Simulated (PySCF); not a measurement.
Property calculation, with input and output: C3H6BP

C3H6BP, SMILES CC#CBP, computed with PBE/def2-SVP, RKS (PySCF 2.14.0).

The geometry comes from this level: GFN2-xTB.

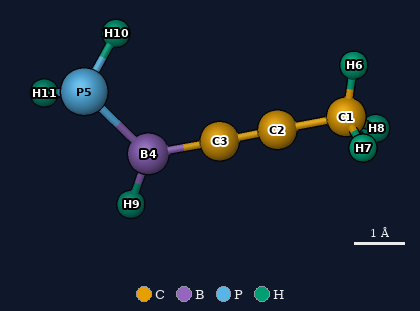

**Figure 1.** The structure as given in the input (ball-and-stick view, seen at a tilt; atoms are numbered from 1 in the order of the input). Bond lengths as drawn: B–C 1.49 Å, B–H 1.17 Å, B–P 1.88 Å, C–C 1.21 to 1.44 Å, C–H 1.09 Å and H–P 1.38 Å.

Input file (run.py)
```python
# CC#CBP
import numpy
from pyscf import gto, scf, dft, lo

mol = gto.M(
    atom='''
C   -0.282210  -2.486050   0.288050
C   -0.156950  -1.050690   0.361660
C   -0.053670   0.153270   0.437340
B    0.070740   1.638920   0.498220
P    0.991700   2.560350  -0.859100
H   -0.025480  -2.844160  -0.709170
H    0.387790  -2.947760   1.014090
H   -1.305370  -2.781910   0.522650
H   -0.304730   2.235360   1.435760
H    0.537140   1.882330  -1.976070
H    0.141050   3.640350  -1.013430
''',
    basis='def2-svp',
    verbose=3,
    max_memory=1860,
)

myscf = dft.RKS(mol, xc='pbe')
myscf.grids.level = 7
myscf.conv_tol = 1e-10
myscf.kernel()
if not myscf.converged:
    myscf = myscf.newton().run(myscf.mo_coeff, myscf.mo_occ)

energy = myscf.e_tot
print('E(%s) = %.9f' % ('PBE', energy))
myscf.analyze()
quad = myscf.quad_moment()
occ = myscf.mo_coeff[:, myscf.mo_occ > 0]
iaos = lo.vec_lowdin(lo.iao.iao(mol, occ), myscf.get_ovlp())
c = iaos.T @ myscf.get_ovlp() @ occ
pop_iao, q_iao = scf.hf.mulliken_pop(lo.iao.reference_mol(mol), (c * myscf.mo_occ[myscf.mo_occ > 0]) @ c.T, numpy.eye(c.shape[0]), verbose=0)
print('IAO charges', numpy.round(q_iao, 4))
```

Run on 1 thread of Intel Xeon (Sapphire Rapids), 16 GiB of memory available, shared host.

Command:
```bash
OMP_NUM_THREADS=1 python run.py
```

The program's output
```
converged SCF energy = -483.490554596487
E(PBE) = -483.490554596
**** MO energy ****
MO #1   energy= -76.2739803592582  occ= 2
MO #2   energy= -9.92745355994794  occ= 2
MO #3   energy= -9.9075254708229   occ= 2
MO #4   energy= -9.87591275142413  occ= 2
MO #5   energy= -6.5178187753586   occ= 2
MO #6   energy= -6.2929559662995   occ= 2
MO #7   energy= -4.51502231310155  occ= 2
MO #8   energy= -4.51335895352924  occ= 2
MO #9   energy= -4.5103057670853   occ= 2
MO #10  energy= -0.713864757335911 occ= 2
MO #11  energy= -0.636414201629806 occ= 2
MO #12  energy= -0.585326239779998 occ= 2
MO #13  energy= -0.474405918117248 occ= 2
MO #14  energy= -0.419296175704635 occ= 2
MO #15  energy= -0.3998734006327   occ= 2
MO #16  energy= -0.398765388457005 occ= 2
MO #17  energy= -0.366868490592232 occ= 2
MO #18  energy= -0.323468518743714 occ= 2
MO #19  energy= -0.308249957392819 occ= 2
MO #20  energy= -0.263834767329768 occ= 2
MO #21  energy= -0.237901767554514 occ= 2
MO #22  energy= -0.21420674151274  occ= 2
MO #23  energy= -0.0973617332610868 occ= 0
MO #24  energy= 0.00315582387359559 occ= 0
MO #25  energy= 0.0243676948698637 occ= 0
MO #26  energy= 0.0370369070316925 occ= 0
MO #27  energy= 0.0439522377773098 occ= 0
MO #28  energy= 0.0642537427288725 occ= 0
MO #29  energy= 0.105014682012582  occ= 0
MO #30  energy= 0.117634908536806  occ= 0
MO #31  energy= 0.123808626636587  occ= 0
MO #32  energy= 0.136844258455237  occ= 0
MO #33  energy= 0.183546101465539  occ= 0
MO #34  energy= 0.199216954111176  occ= 0
MO #35  energy= 0.207222604035111  occ= 0
MO #36  energy= 0.258043679306958  occ= 0
MO #37  energy= 0.275711436256342  occ= 0
MO #38  energy= 0.289657896758068  occ= 0
MO #39  energy= 0.296390075520421  occ= 0
MO #40  energy= 0.335865578181928  occ= 0
MO #41  energy= 0.37541372910982   occ= 0
MO #42  energy= 0.415125584916731  occ= 0
MO #43  energy= 0.424163294407692  occ= 0
MO #44  energy= 0.442226262006611  occ= 0
MO #45  energy= 0.472238424483559  occ= 0
MO #46  energy= 0.519918322149013  occ= 0
MO #47  energy= 0.526283606776933  occ= 0
MO #48  energy= 0.553627302275961  occ= 0
MO #49  energy= 0.569116385103356  occ= 0
MO #50  energy= 0.599599794239961  occ= 0
MO #51  energy= 0.601072523990305  occ= 0
MO #52  energy= 0.605375522284709  occ= 0
MO #53  energy= 0.608784671435814  occ= 0
MO #54  energy= 0.640540233166945  occ= 0
MO #55  energy= 0.644536015417671  occ= 0
MO #56  energy= 0.666153030913207  occ= 0
MO #57  energy= 0.675626897774681  occ= 0
MO #58  energy= 0.708741792248364  occ= 0
MO #59  energy= 0.719823852740907  occ= 0
MO #60  energy= 0.772924460085573  occ= 0
MO #61  energy= 0.799784581621153  occ= 0
MO #62  energy= 0.900137688498588  occ= 0
MO #63  energy= 0.926411686239831  occ= 0
MO #64  energy= 0.969760145466248  occ= 0
MO #65  energy= 0.998847123342405  occ= 0
MO #66  energy= 1.0545898063375    occ= 0
MO #67  energy= 1.09133751714983   occ= 0
MO #68  energy= 1.14603807389256   occ= 0
MO #69  energy= 1.16715377101369   occ= 0
MO #70  energy= 1.24239273213531   occ= 0
MO #71  energy= 1.33022346747579   occ= 0
MO #72  energy= 1.3692209621652    occ= 0
MO #73  energy= 1.40061441689168   occ= 0
MO #74  energy= 1.42089622761464   occ= 0
MO #75  energy= 1.44157004990709   occ= 0
MO #76  energy= 1.46357342222069   occ= 0
MO #77  energy= 1.4829951384277    occ= 0
MO #78  energy= 1.51232208219455   occ= 0
MO #79  energy= 1.54740304800608   occ= 0
MO #80  energy= 1.62146507726781   occ= 0
MO #81  energy= 1.63712962683589   occ= 0
MO #82  energy= 1.66883029714785   occ= 0
MO #83  energy= 1.71042569774866   occ= 0
MO #84  energy= 1.71501520480311   occ= 0
MO #85  energy= 1.72492520189321   occ= 0
MO #86  energy= 1.81077860323032   occ= 0
MO #87  energy= 1.84931508834245   occ= 0
MO #88  energy= 1.90190795819343   occ= 0
MO #89  energy= 1.93533136393047   occ= 0
MO #90  energy= 1.97018731418497   occ= 0
MO #91  energy= 2.04511736415654   occ= 0
MO #92  energy= 2.11204695056422   occ= 0
MO #93  energy= 2.12646054685042   occ= 0
MO #94  energy= 2.18733641649684   occ= 0
MO #95  energy= 2.3093169401394    occ= 0
MO #96  energy= 2.33162590776392   occ= 0
MO #97  energy= 2.4640574831839    occ= 0
MO #98  energy= 2.54347035365028   occ= 0
MO #99  energy= 2.70886959074704   occ= 0
MO #100 energy= 2.72072427039252   occ= 0
MO #101 energy= 2.74934463446131   occ= 0
MO #102 energy= 2.91157457352571   occ= 0
MO #103 energy= 2.9585409649124    occ= 0
MO #104 energy= 3.41129079333383   occ= 0
 ** Mulliken atomic charges  **
charge of    0C =     -0.31061
charge of    1C =      0.01686
charge of    2C =     -0.11706
charge of    3B =     -0.12733
charge of    4P =      0.05380
charge of    5H =      0.13154
charge of    6H =      0.14112
charge of    7H =      0.13858
charge of    8H =      0.02973
charge of    9H =      0.02118
charge of   10H =      0.02217
Dipole moment(X, Y, Z, Debye): -0.74053, -2.03578, -0.50368
Traceless quadrupole moment (Debye*A):

IAO charges [-0.4323  0.0246 -0.1475 -0.1404  0.1256  0.1694  0.179   0.1764  0.0366
  0.0038  0.005 ]
```

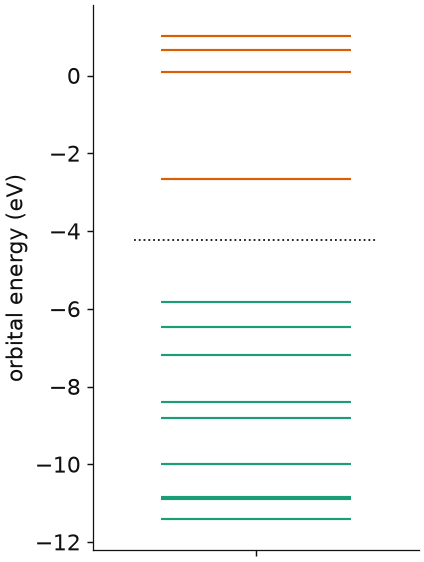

**Figure 2.** Orbital energies near the frontier; the dotted line parts filled from empty levels, and levels within 0.02 eV of each other stand side by side. Highest filled −5.83 eV, lowest empty −2.65 eV, 3.18 eV apart.

Results in brief

```csv
quantity,value
outcome,converged
total energy,−483.490555 hartree
basis functions,104
HOMO,−5.83 eV
LUMO,−2.65 eV
dipole moment,2.22 D
wall time,54 s
peak memory,0.56 GiB
```
